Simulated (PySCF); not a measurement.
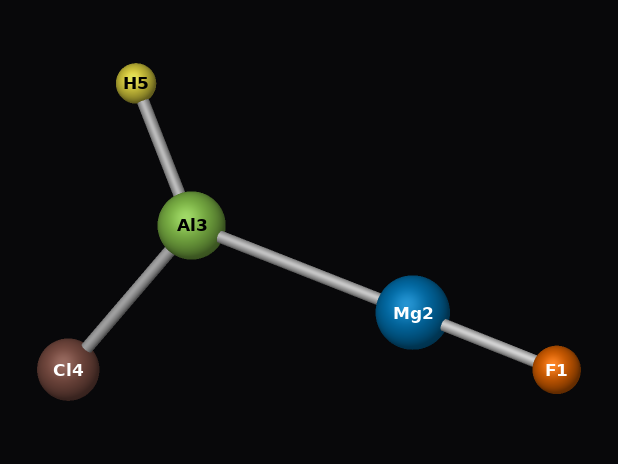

The computed structure is the end point of a PBE0-D4/def2-TZVP optimisation. No frequency run is at hand to confirm it as a minimum.

List the bonds and their lengths.

```tsv
bond	length (Å)
F1–Mg2	1.757
Mg2–Al3	2.696
Al3–Cl4	2.120
Al3–H5	1.589
```

Run time: the PBE0-D4/def2-TZVP run behind this (5 atoms in its input) took 44 s on 2 threads of Intel Xeon at 2.6 GHz. The host was shared with other jobs.
